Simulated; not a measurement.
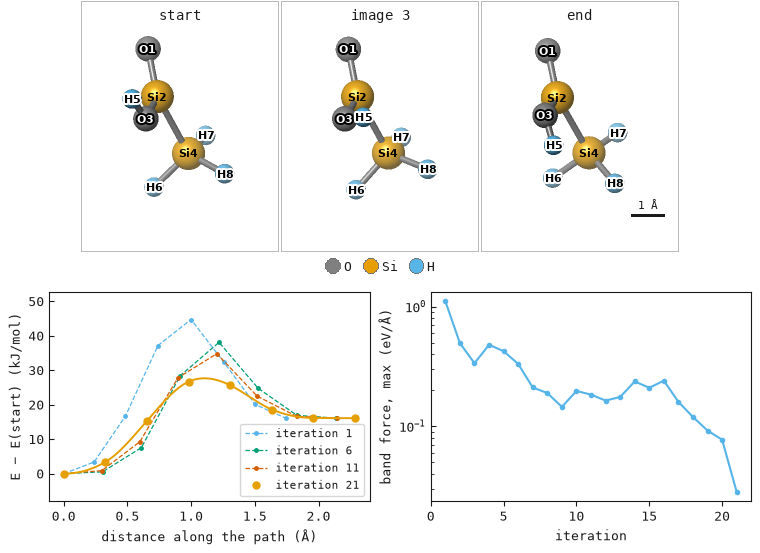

NEB run on Si2H4O2. Images are numbered from 0 (start) to 7 (end). The plot follows the band through its iterations. A ball-and-stick model, seen from a free direction.

Theory: RKS PBE-D4/def2-SVP.

Input file:
```yaml
crystal:
  periodic: [false, false, false]
  atoms:
    - { symbol: O, position_ang: [1.268015, -1.395423, 1.609551] }
    - { symbol: Si, position_ang: [0.819497, -0.378995, 0.526702] }
    - { symbol: O, position_ang: [1.815354, 0.638795, -0.340461] }
    - { symbol: Si, position_ang: [-1.336741, 0.073927, -0.285676] }
    - { symbol: H, position_ang: [2.765695, 0.560741, -0.124103] }
    - { symbol: H, position_ang: [-1.416782, -0.398909, -1.710674] }
    - { symbol: H, position_ang: [-2.335848, -0.656288, 0.561152] }
    - { symbol: H, position_ang: [-1.579199, 1.556151, -0.2365] }
basis:
  gaussian: { orbitals: def2-SVP }
hamiltonian:
  xc: pbe
  dispersion: d4
neb:
  order_check: false
  images: 6
  f_tol: 0.03
  max_iterations: 60
  initial_path: idpp
  climbing: false
  final_atoms:
    - { symbol: O, position_ang: [1.14865673, -1.78622915, 1.51170661] }
    - { symbol: Si, position_ang: [0.90950777, -0.56061789, 0.59662378] }
    - { symbol: O, position_ang: [2.12907769, 0.44081938, 0.06726316] }
    - { symbol: Si, position_ang: [-1.18596995, 0.07922124, -0.27355121] }
    - { symbol: H, position_ang: [1.8541449, 1.19801843, -0.48244903] }
    - { symbol: H, position_ang: [-1.35111295, -0.57540363, -1.6181358] }
    - { symbol: H, position_ang: [-2.27150661, -0.36863881, 0.65867133] }
    - { symbol: H, position_ang: [-1.23280657, 1.57282943, -0.46013783] }
```

Run as
```bash
dft run input.yaml --threads 1 --pin off --max-ram 2048MiB --backend cpu --events-out ev --progress --plain --runs-dir out
```

Question: Judge this run.

Answer: The run is converged, with reservations. The band converged in 21 iterations. The largest component of the band force went from 1.1 to 0.028 eV/Å. No image climbed, so unless symmetry puts the highest image on the saddle point, the true maximum along this path can be higher. The first iteration put the highest image at 44.7 kJ/mol. The energy climbs by 26.7 kJ/mol to image 3 and then falls by 10.6 kJ/mol, so the end point sits at +16.1 kJ/mol.

Cost: 4.7 min on 1 thread of Arm Neoverse V1, with other jobs on the host, peak memory 0.12 GiB.
